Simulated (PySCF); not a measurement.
# SiPH5: electronic excitations at several levels of theory

Aim: compute the electronic excitations of SiPH5 (`[SiH3]P`) at several levels, and see how far they spread and what each costs.

Programs: PySCF 2.14.0, with density-fitted response routines of our own. Each step states its level of theory. These are calculated values for one molecule in the gas phase, unless marked as measured. Atoms are numbered from 0 throughout.

## (1) The starting structure

7 atoms, charge 0, multiplicity 1; geometry from: GFN2-xTB. The atoms were then displaced at random by about 0.01 Å, so the start is not that level's minimum.

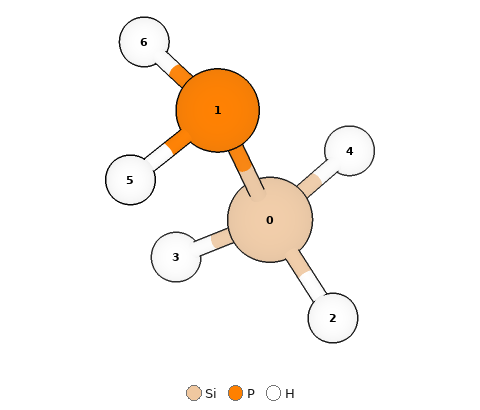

The starting geometry (silicon light orange, phosphorus orange, hydrogen white), atoms numbered.

## (2) Optimising the geometry at PBE0-D3(BJ)/def2-SVP

What the job is given:

```
{"job": {"xc": "PBE0", "basis": "def2-SVP", "d3": "d3bj", "grid": 1, "shake": 0.01, "kind": "geom"}, "charge": 0, "multiplicity": 1}
Si    -0.811580     0.035410    -0.028400
P      1.323060     0.187410    -0.592750
H     -1.505410    -0.763190    -1.058730
H     -1.021190    -0.528760     1.285710
H     -1.354500     1.420610    -0.060770
H      1.644660    -1.093930    -0.213680
H      1.758920     0.713350     0.618700
```

Command:

```
$ OMP_NUM_THREADS=1 python probes_run.py task.json out
```

The driver reads the jobs from task.json and runs them one after another.

What it wrote:

```text
step   0  E = -633.38286756  max force = 0.024626
step   1  E = -633.38651525  max force = 0.005079
step   2  E = -633.38665355  max force = 0.000881
step   3  E = -633.38665901  max force = 0.000234
optimisation converged
```

Wall time 4.1 s (1 thread of Arm Neoverse V1, shared host); peak memory 0.28 GiB.

Step by step:

```csv
step,energy from step 0 (eV),largest force component (eV/Å)
0,0.0000,1.2663
1,-0.0993,0.2612
2,-0.1030,0.0453
3,-0.1032,0.0120
```

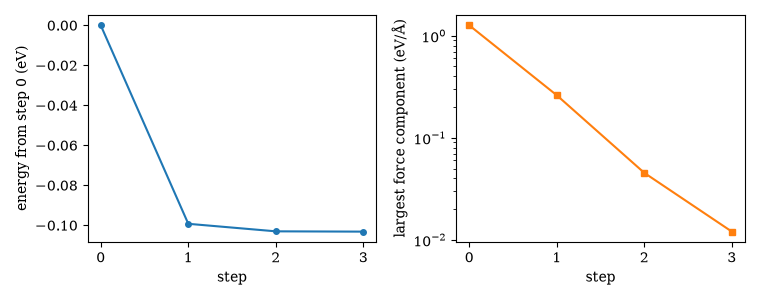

Energy and largest force along the relaxation.

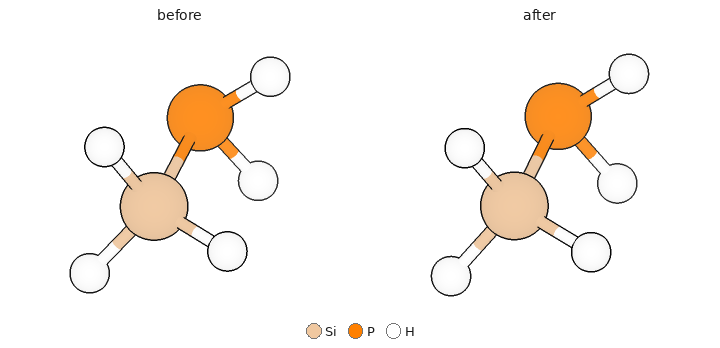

Before and after, at one scale.

Distances of close pairs at the start and the end, largest changes first:

```csv
bond,before (Å),after (Å),change (Å)
P1–H5,1.374,1.429,+0.055
Si0–P1,2.213,2.266,+0.053
Si0–H3,1.445,1.495,+0.049
P1–H6,1.391,1.429,+0.039
Si0–H2,1.477,1.494,+0.017
Si0–H4,1.488,1.494,+0.006
```

The final coordinates are the input of the step that follows.

```csv
at the end point,value
point group (found at 0.08 Å tolerance),Cs
"rotational constants (GHz, main isotopes)","50.904, 5.512, 5.488"
dipole moment (D),0.86
```

## (3) TDDFT and polarisability: CAM-B3LYP/def2-SVPD

What the job is given:

```
{"job": {"kind": "uv", "xc": "CAM-B3LYP", "basis": "def2-SVPD", "ip": true}, "charge": 0, "multiplicity": 1}
Si    -0.726544     0.056036     0.012094
P      1.442863     0.197104    -0.626503
H     -1.450042    -0.781434    -0.991160
H     -0.920881    -0.538538     1.369781
H     -1.301951     1.434511     0.000189
H      1.744471    -1.142362    -0.230278
H      1.869614     0.755700     0.617990
```

With the program's defaults for keys left out, this is: TDDFT CAM-B3LYP/def2-SVPD, vertical, gas phase, core orbitals frozen in the response.

What it wrote:

```text
coarse grid: 6352 points
cycle   1  E = -633.5670365494  dE = -2.713e-01  |g| = 1.348e-01  |ddm| = 2.422e+00
cycle   2  E = -633.5734333804  dE = -6.397e-03  |g| = 6.780e-02  |ddm| = 3.465e-01
cycle   3  E = -633.5751119752  dE = -1.679e-03  |g| = 1.511e-02  |ddm| = 1.550e-01
cycle   4  E = -633.5752178291  dE = -1.059e-04  |g| = 2.925e-03  |ddm| = 4.349e-02
cycle   5  E = -633.5752217407  dE = -3.912e-06  |g| = 5.764e-04  |ddm| = 8.119e-03
final grid: 50712 points
cycle   6  E = -633.6497249960  dE = -1.807e-06  |g| = 4.742e-04  |ddm| = 1.202e-02
cycle   7  E = -633.6497250556  dE = -5.955e-08  |g| = 2.783e-04  |ddm| = 2.016e-03
cycle   8  E = -633.6497250822  dE = -2.664e-08  |g| = 3.198e-05  |ddm| = 6.547e-04
cycle   9  E = -633.6497250826  dE = -4.427e-10  |g| = 8.365e-06  |ddm| = 1.195e-04
converged SCF energy = -633.6497250826

Static polarisability (au): isotropic 58.352, principal 52.136 52.170 70.751

Singlet excitations
state   eV       nm        f      main configurations
  1   6.6543    186.3   0.03151   H->L 0.63, H->L+1 0.32
  2   6.6763    185.7   0.01482   H->L+2 0.90
  3   6.9748    177.8   0.24768   H->L+1 0.60, H->L 0.27
  4   7.6217    162.7   0.00695   H->L+4 0.88
  5   7.6325    162.4   0.02466   H->L+3 0.89
  6   8.1737    151.7   0.00642   H-1->L 0.79, H->L+5 0.08
  7   8.3388    148.7   0.15729   H-1->L+1 0.65, H->L+5 0.24
  8   8.4942    146.0   0.03972   H-1->L+2 0.70, H-2->L+1 0.14
  9   8.5990    144.2   0.11555   H->L+5 0.50, H-1->L+1 0.18, H-1->L+3 0.10
 10   8.7410    141.8   0.00158   H-2->L+1 0.45, H-1->L+4 0.32, H-1->L+2 0.12

Triplet excitations (Tamm-Dancoff, eV): 5.6701 5.7416 6.3366 7.2169
Vertical ionisation energy (delta-SCF) = 9.8683 eV
```

It took 7.5 s on 1 thread of Arm Neoverse V1, shared host; peak memory 0.4 GiB.

The orbitals next to the gap, with their largest atomic shares:

```csv
orbital,eV,atoms
HOMO−3,-11.65,"Si0 38 %, H3 30 %, P1 15 %"
HOMO−2,-11.11,"Si0 37 %, H4 22 %, H2 22 %"
HOMO−1,-10.47,"P1 36 %, Si0 29 %, H2 8 %"
HOMO,-8.87,"P1 66 %, Si0 15 %, H5 7 %"
LUMO,0.88,"Si0 45 %, P1 22 %, H3 8 %"
LUMO+1,1.12,"P1 33 %, Si0 27 %, H3 10 %"
LUMO+2,1.56,"P1 51 %, Si0 16 %, H5 14 %"
```

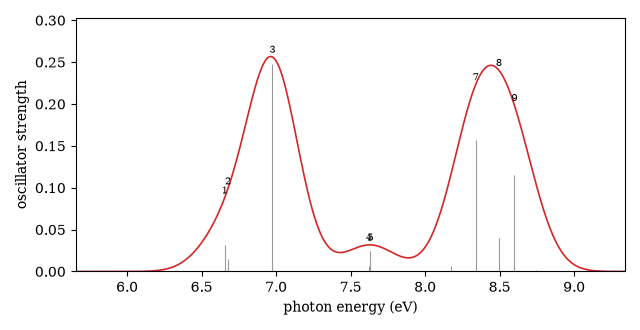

Absorption spectrum from the 10 singlet states computed; above the last one it falls off for lack of states. Lines are broadened to a width of 0.40 eV (Gaussian).

Ground-state properties from the same run:

```csv
property,computed
dipole moment (D),0.65
polarisability (Å³),8.65
HOMO–LUMO gap (eV),9.75
−ε(HOMO) (eV),8.87
```

## (4) TDDFT and polarisability: wB97X-D/def2-SVPD

The job, as its differences from that of step 3:

```diff
@@ -1,2 +1,2 @@
-{"job": {"kind": "uv", "xc": "CAM-B3LYP", "basis": "def2-SVPD", "ip": true}, "charge": 0, "multiplicity": 1}
+{"job": {"kind": "uv", "xc": "wB97X-D", "basis": "def2-SVPD", "ip": true}, "charge": 0, "multiplicity": 1}
 Si    -0.726544     0.056036     0.012094
```

With the program's defaults for keys left out, this is: TDDFT wB97X-D/def2-SVPD, vertical, gas phase, core orbitals frozen in the response.

What it wrote:

```text
coarse grid: 6352 points
cycle   1  E = -633.5535008987  dE = -2.941e-01  |g| = 1.441e-01  |ddm| = 2.396e+00
cycle   2  E = -633.5615754365  dE = -8.075e-03  |g| = 6.699e-02  |ddm| = 3.828e-01
cycle   3  E = -633.5632310563  dE = -1.656e-03  |g| = 1.362e-02  |ddm| = 1.607e-01
cycle   4  E = -633.5633388134  dE = -1.078e-04  |g| = 3.108e-03  |ddm| = 5.838e-02
cycle   5  E = -633.5633445839  dE = -5.771e-06  |g| = 7.070e-04  |ddm| = 1.235e-02
final grid: 50712 points
cycle   6  E = -633.6406803637  dE = -2.922e-05  |g| = 2.497e-03  |ddm| = 4.989e-02
cycle   7  E = -633.6406821633  dE = -1.800e-06  |g| = 1.242e-03  |ddm| = 8.773e-03
cycle   8  E = -633.6406827126  dE = -5.494e-07  |g| = 2.033e-04  |ddm| = 2.706e-03
cycle   9  E = -633.6406827386  dE = -2.593e-08  |g| = 3.548e-05  |ddm| = 7.840e-04
cycle  10  E = -633.6406827397  dE = -1.100e-09  |g| = 1.037e-05  |ddm| = 1.742e-04
cycle  11  E = -633.6406827398  dE = -9.743e-11  |g| = 2.410e-06  |ddm| = 4.745e-05
converged SCF energy = -633.6406827398

Static polarisability (au): isotropic 58.416, principal 52.073 52.092 71.084

Singlet excitations
state   eV       nm        f      main configurations
  1   6.7061    184.9   0.01425   H->L+2 0.93
  2   6.8374    181.3   0.04246   H->L+1 0.59, H->L 0.35
  3   7.0711    175.3   0.25568   H->L 0.51, H->L+1 0.34
  4   7.6798    161.4   0.00784   H->L+4 0.90
  5   7.7038    160.9   0.02092   H->L+3 0.88
  6   8.3199    149.0   0.04989   H-1->L 0.74, H->L+5 0.10
  7   8.4288    147.1   0.18519   H-1->L+1 0.86
  8   8.5188    145.5   0.03938   H-1->L+2 0.65, H-2->L+1 0.15, H-2->L 0.08
  9   8.7397    141.9   0.04676   H->L+5 0.60, H-1->L+3 0.09
 10   8.7777    141.2   0.00021   H-1->L+4 0.37, H-2->L+1 0.30, H-1->L+2 0.14

Triplet excitations (Tamm-Dancoff, eV): 5.8240 5.8894 6.5906 7.3060
Vertical ionisation energy (delta-SCF) = 9.8885 eV
```

Run time: 7.6 s. Hardware: 1 thread of Arm Neoverse V1, shared host; peak memory 0.4 GiB.

In short: HOMO -9.44 eV, LUMO 1.70 eV; lowest singlet 6.71 eV.

## (5) TDDFT and polarisability: LC-wPBE/def2-SVPD

The job, as its differences from that of step 4:

```diff
@@ -1,2 +1,2 @@
-{"job": {"kind": "uv", "xc": "wB97X-D", "basis": "def2-SVPD", "ip": true}, "charge": 0, "multiplicity": 1}
+{"job": {"kind": "uv", "xc": "LC-wPBE", "basis": "def2-SVPD", "ip": true}, "charge": 0, "multiplicity": 1}
 Si    -0.726544     0.056036     0.012094
```

Method: TDDFT LC-wPBE/def2-SVPD, vertical, gas phase, core orbitals frozen in the response.

What it wrote:

```text
coarse grid: 6352 points
cycle   1  E = -633.3368673685  dE = -3.169e-01  |g| = 1.689e-01  |ddm| = 2.415e+00
cycle   2  E = -633.3499113920  dE = -1.304e-02  |g| = 6.001e-02  |ddm| = 3.281e-01
cycle   3  E = -633.3514075729  dE = -1.496e-03  |g| = 1.644e-02  |ddm| = 1.662e-01
cycle   4  E = -633.3515830065  dE = -1.754e-04  |g| = 3.569e-03  |ddm| = 6.990e-02
cycle   5  E = -633.3515922181  dE = -9.212e-06  |g| = 9.263e-04  |ddm| = 1.478e-02
final grid: 50712 points
cycle   6  E = -633.4500395413  dE = -1.299e-05  |g| = 1.596e-03  |ddm| = 4.472e-02
cycle   7  E = -633.4500404199  dE = -8.785e-07  |g| = 5.763e-04  |ddm| = 4.025e-03
cycle   8  E = -633.4500405181  dE = -9.820e-08  |g| = 1.450e-04  |ddm| = 1.550e-03
cycle   9  E = -633.4500405384  dE = -2.038e-08  |g| = 3.589e-05  |ddm| = 6.323e-04
cycle  10  E = -633.4500405394  dE = -1.013e-09  |g| = 6.952e-06  |ddm| = 1.047e-04
cycle  11  E = -633.4500405395  dE = -4.252e-11  |g| = 1.779e-06  |ddm| = 2.896e-05
converged SCF energy = -633.4500405395

Static polarisability (au): isotropic 57.147, principal 51.164 51.279 69.000

Singlet excitations
state   eV       nm        f      main configurations
  1   6.8329    181.5   0.01599   H->L+2 0.87, H->L+4 0.08
  2   7.1786    172.7   0.03266   H->L 0.63, H->L+1 0.17, H->L+5 0.14
  3   7.3361    169.0   0.28278   H->L+1 0.74, H->L 0.10
  4   8.0677    153.7   0.00728   H->L+4 0.82
  5   8.0853    153.3   0.01943   H->L+3 0.83
  6   8.6422    143.5   0.07917   H-1->L 0.61, H-1->L+3 0.13
  7   8.7587    141.6   0.04541   H-1->L+2 0.59, H-2->L+1 0.17
  8   8.7848    141.1   0.17418   H-1->L+1 0.81
  9   9.0632    136.8   0.00010   H-1->L+4 0.38, H-2->L+1 0.23, H-1->L+2 0.17
 10   9.1621    135.3   0.03093   H->L+5 0.48, H-1->L+3 0.17, H->L 0.10

Triplet excitations (Tamm-Dancoff, eV): 5.7446 5.7468 6.7755 7.4122
Vertical ionisation energy (delta-SCF) = 9.8903 eV
```

Run time: 9.5 s. Hardware: 1 thread of Arm Neoverse V1, shared host; peak memory 0.4 GiB.

In short: HOMO -10.23 eV, LUMO 1.89 eV; lowest singlet 6.83 eV.

## (6) Excited states and response: PBE0/6-31G*

The job, as its differences from that of step 5:

```diff
@@ -1,2 +1,2 @@
-{"job": {"kind": "uv", "xc": "LC-wPBE", "basis": "def2-SVPD", "ip": true}, "charge": 0, "multiplicity": 1}
+{"job": {"kind": "uv", "xc": "PBE0", "basis": "6-31G*"}, "charge": 0, "multiplicity": 1}
 Si    -0.726544     0.056036     0.012094
```

With the program's defaults for keys left out, this is: TDDFT PBE0/6-31G*, vertical, gas phase, core orbitals frozen in the response.

What it wrote:

```text
coarse grid: 6352 points
cycle   1  E = -633.5667289852  dE = -2.207e-01  |g| = 1.093e-01  |ddm| = 2.114e+00
cycle   2  E = -633.5687885472  dE = -2.060e-03  |g| = 8.866e-02  |ddm| = 3.364e-01
cycle   3  E = -633.5718465893  dE = -3.058e-03  |g| = 9.630e-03  |ddm| = 1.585e-01
cycle   4  E = -633.5718863609  dE = -3.977e-05  |g| = 2.592e-03  |ddm| = 2.224e-02
cycle   5  E = -633.5718895123  dE = -3.151e-06  |g| = 4.929e-04  |ddm| = 5.711e-03
final grid: 50712 points
cycle   6  E = -633.5394629665  dE = -3.436e-06  |g| = 1.925e-03  |ddm| = 1.275e-02
cycle   7  E = -633.5394632291  dE = -2.626e-07  |g| = 1.769e-03  |ddm| = 6.149e-03
cycle   8  E = -633.5394644359  dE = -1.207e-06  |g| = 7.318e-05  |ddm| = 2.975e-03
cycle   9  E = -633.5394644380  dE = -2.129e-09  |g| = 2.534e-05  |ddm| = 1.644e-04
cycle  10  E = -633.5394644383  dE = -2.630e-10  |g| = 5.177e-06  |ddm| = 4.522e-05
converged SCF energy = -633.5394644383

Static polarisability (au): isotropic 46.727, principal 39.142 41.682 59.357

Singlet excitations
state   eV       nm        f      main configurations
  1   6.9849    177.5   0.03017   H->L+1 0.95
  2   7.0048    177.0   0.24421   H->L 0.86
  3   7.7562    159.9   0.03184   H->L+2 0.85
  4   7.9454    156.0   0.00980   H->L+3 0.93
  5   8.2557    150.2   0.05413   H->L+4 0.82, H-1->L 0.16
  6   8.6326    143.6   0.04197   H-2->L 0.68, H-1->L+1 0.23
  7   8.6346    143.6   0.36085   H-1->L 0.63, H->L+4 0.12
  8   9.0055    137.7   0.04542   H-1->L+1 0.53, H-2->L 0.22, H-1->L+3 0.12
  9   9.0794    136.6   0.00516   H-1->L+2 0.60, H-3->L 0.31
 10   9.3201    133.0   0.02644   H-3->L 0.51, H-2->L+1 0.29, H-1->L+2 0.14

Triplet excitations (Tamm-Dancoff, eV): 5.6923 5.8057 6.8790 7.4919
```

It took 1.8 s on 1 thread of Arm Neoverse V1, shared host; peak memory 0.4 GiB.

This run: HOMO -7.55 eV, LUMO 0.40 eV; lowest singlet 6.98 eV.

## (7) TDDFT and polarisability: PBE0/def2-SVP

The job, as its differences from that of step 6:

```diff
@@ -1,2 +1,2 @@
-{"job": {"kind": "uv", "xc": "PBE0", "basis": "6-31G*"}, "charge": 0, "multiplicity": 1}
+{"job": {"kind": "uv", "xc": "PBE0", "basis": "def2-SVP"}, "charge": 0, "multiplicity": 1}
 Si    -0.726544     0.056036     0.012094
```

Level: TDDFT PBE0/def2-SVP, vertical, gas phase, core orbitals frozen in the response.

What it wrote:

```text
coarse grid: 6352 points
cycle   1  E = -633.3058641817  dE = -2.374e-01  |g| = 1.057e-01  |ddm| = 2.195e+00
cycle   2  E = -633.3077910804  dE = -1.927e-03  |g| = 7.770e-02  |ddm| = 3.199e-01
cycle   3  E = -633.3099481717  dE = -2.157e-03  |g| = 1.342e-02  |ddm| = 1.584e-01
cycle   4  E = -633.3100203974  dE = -7.223e-05  |g| = 1.920e-03  |ddm| = 2.682e-02
cycle   5  E = -633.3100221938  dE = -1.796e-06  |g| = 5.378e-04  |ddm| = 4.649e-03
final grid: 50712 points
cycle   6  E = -633.3824358705  dE = -4.269e-06  |g| = 1.561e-03  |ddm| = 1.533e-02
cycle   7  E = -633.3824360317  dE = -1.612e-07  |g| = 1.403e-03  |ddm| = 5.433e-03
cycle   8  E = -633.3824367248  dE = -6.932e-07  |g| = 6.933e-05  |ddm| = 2.665e-03
cycle   9  E = -633.3824367270  dE = -2.118e-09  |g| = 2.364e-05  |ddm| = 1.642e-04
cycle  10  E = -633.3824367272  dE = -2.292e-10  |g| = 6.730e-06  |ddm| = 4.580e-05
converged SCF energy = -633.3824367272

Static polarisability (au): isotropic 49.330, principal 42.980 45.127 59.884

Singlet excitations
state   eV       nm        f      main configurations
  1   6.9917    177.3   0.01601   H->L+1 0.97
  2   7.2545    170.9   0.06364   H->L+2 0.73, H->L 0.24
  3   7.4993    165.3   0.17689   H->L 0.63, H->L+2 0.25
  4   7.8361    158.2   0.01080   H->L+3 0.93
  5   8.0741    153.6   0.02061   H->L+4 0.95
  6   8.7482    141.7   0.03244   H-2->L 0.51, H-1->L+1 0.43
  7   8.7818    141.2   0.11262   H-1->L 0.73, H-1->L+2 0.12
  8   8.8460    140.2   0.14192   H-1->L+2 0.76, H-1->L 0.09
  9   9.1042    136.2   0.02226   H-1->L+3 0.46, H-1->L+1 0.23, H-2->L 0.20
 10   9.1211    135.9   0.04361   H->L+5 0.87

Triplet excitations (Tamm-Dancoff, eV): 5.8455 5.9281 6.7283 7.2917
```

Wall time 2.1 s (1 thread of Arm Neoverse V1, shared host); peak memory 0.4 GiB.

In short: HOMO -7.60 eV, LUMO 0.71 eV; lowest singlet 6.99 eV.

## (8) Excited states and response: PBE0/def2-TZVP

The job, as its differences from that of step 7:

```diff
@@ -1,2 +1,2 @@
-{"job": {"kind": "uv", "xc": "PBE0", "basis": "def2-SVP"}, "charge": 0, "multiplicity": 1}
+{"job": {"kind": "uv", "xc": "PBE0", "basis": "def2-TZVP"}, "charge": 0, "multiplicity": 1}
 Si    -0.726544     0.056036     0.012094
```

Method: TDDFT PBE0/def2-TZVP, vertical, gas phase, core orbitals frozen in the response.

What it wrote:

```text
coarse grid: 6352 points
cycle   1  E = -633.5997324998  dE = -2.339e-01  |g| = 1.417e-01  |ddm| = 1.752e+00
cycle   2  E = -633.6022091717  dE = -2.477e-03  |g| = 8.167e-02  |ddm| = 2.071e-01
cycle   3  E = -633.6038458032  dE = -1.637e-03  |g| = 2.936e-02  |ddm| = 1.084e-01
cycle   4  E = -633.6040726610  dE = -2.269e-04  |g| = 2.827e-03  |ddm| = 2.821e-02
cycle   5  E = -633.6040748438  dE = -2.183e-06  |g| = 9.564e-04  |ddm| = 3.988e-03
final grid: 50712 points
cycle   6  E = -633.6036971292  dE = -8.257e-06  |g| = 2.990e-03  |ddm| = 1.183e-02
cycle   7  E = -633.6036974577  dE = -3.285e-07  |g| = 2.418e-03  |ddm| = 4.533e-03
cycle   8  E = -633.6036987776  dE = -1.320e-06  |g| = 1.817e-04  |ddm| = 2.392e-03
cycle   9  E = -633.6036987900  dE = -1.238e-08  |g| = 3.507e-05  |ddm| = 2.035e-04
cycle  10  E = -633.6036987904  dE = -4.085e-10  |g| = 1.245e-05  |ddm| = 3.633e-05
converged SCF energy = -633.6036987904

Static polarisability (au): isotropic 55.638, principal 48.729 49.669 68.515

Singlet excitations
state   eV       nm        f      main configurations
  1   6.5761    188.5   0.01540   H->L+1 0.96
  2   6.7842    182.8   0.12105   H->L+2 0.55, H->L 0.42
  3   7.0148    176.7   0.14658   H->L 0.46, H->L+2 0.42
  4   7.4007    167.5   0.00829   H->L+3 0.94
  5   7.5672    163.8   0.01981   H->L+4 0.90
  6   8.2812    149.7   0.27442   H-1->L 0.81
  7   8.3212    149.0   0.04389   H-1->L+1 0.66, H-2->L 0.25
  8   8.3320    148.8   0.00283   H-1->L+2 0.89
  9   8.5785    144.5   0.00043   H-2->L 0.52, H-1->L+3 0.31, H-1->L+1 0.12
 10   8.6199    143.8   0.03622   H->L+5 0.95

Triplet excitations (Tamm-Dancoff, eV): 5.5168 5.5822 6.3470 6.8963
```

Run time: 4 s. Hardware: 1 thread of Arm Neoverse V1, shared host; peak memory 0.42 GiB.

Key values: HOMO -7.64 eV, LUMO 0.26 eV; lowest singlet 6.58 eV.

## (9) Excited states and response: PBE0/aug-cc-pVDZ

The job, as its differences from that of step 8:

```diff
@@ -1,2 +1,2 @@
-{"job": {"kind": "uv", "xc": "PBE0", "basis": "def2-TZVP"}, "charge": 0, "multiplicity": 1}
+{"job": {"kind": "uv", "xc": "PBE0", "basis": "aug-cc-pVDZ"}, "charge": 0, "multiplicity": 1}
 Si    -0.726544     0.056036     0.012094
```

With the program's defaults for keys left out, this is: TDDFT PBE0/aug-cc-pVDZ, vertical, gas phase, core orbitals frozen in the response.

What it wrote:

```text
coarse grid: 6352 points
cycle   1  E = -633.5684568964  dE = -2.005e-01  |g| = 9.997e-02  |ddm| = 4.612e+00
cycle   2  E = -633.5701764004  dE = -1.720e-03  |g| = 7.486e-02  |ddm| = 5.910e-01
cycle   3  E = -633.5721920394  dE = -2.016e-03  |g| = 1.440e-02  |ddm| = 2.394e-01
cycle   4  E = -633.5722787211  dE = -8.668e-05  |g| = 1.885e-03  |ddm| = 5.226e-02
cycle   5  E = -633.5722805440  dE = -1.823e-06  |g| = 5.399e-04  |ddm| = 7.312e-03
final grid: 50712 points
cycle   6  E = -633.5826539419  dE = -3.898e-06  |g| = 1.562e-03  |ddm| = 5.064e-02
cycle   7  E = -633.5826540581  dE = -1.162e-07  |g| = 1.448e-03  |ddm| = 8.703e-03
cycle   8  E = -633.5826548131  dE = -7.550e-07  |g| = 9.105e-05  |ddm| = 4.203e-03
cycle   9  E = -633.5826548170  dE = -3.879e-09  |g| = 2.330e-05  |ddm| = 3.171e-04
cycle  10  E = -633.5826548172  dE = -2.275e-10  |g| = 6.952e-06  |ddm| = 8.029e-05
converged SCF energy = -633.5826548172

Static polarisability (au): isotropic 60.186, principal 53.347 53.820 73.390

Singlet excitations
state   eV       nm        f      main configurations
  1   6.2015    199.9   0.04851   H->L 0.95
  2   6.5976    187.9   0.18260   H->L+1 0.85
  3   6.6004    187.8   0.02567   H->L+2 0.82, H->L+4 0.10
  4   7.1966    172.3   0.00357   H->L+4 0.80, H->L+2 0.09
  5   7.2757    170.4   0.02984   H->L+3 0.84
  6   7.5650    163.9   0.01386   H->L+5 0.91
  7   7.6163    162.8   0.00729   H->L+6 0.86
  8   7.7332    160.3   0.02227   H-1->L 0.97
  9   7.7961    159.0   0.01246   H->L+7 0.44, H->L+8 0.29, H-1->L+1 0.19
 10   7.8334    158.3   0.07333   H->L+7 0.49, H->L+8 0.33, H-1->L+1 0.11

Triplet excitations (Tamm-Dancoff, eV): 5.5139 5.6744 5.9224 6.8993
```

Wall time 4 s (1 thread of Arm Neoverse V1, shared host); peak memory 0.43 GiB.

Key values: HOMO -7.63 eV, LUMO -0.30 eV; lowest singlet 6.20 eV.

(Part 1 of 2 ends here.)
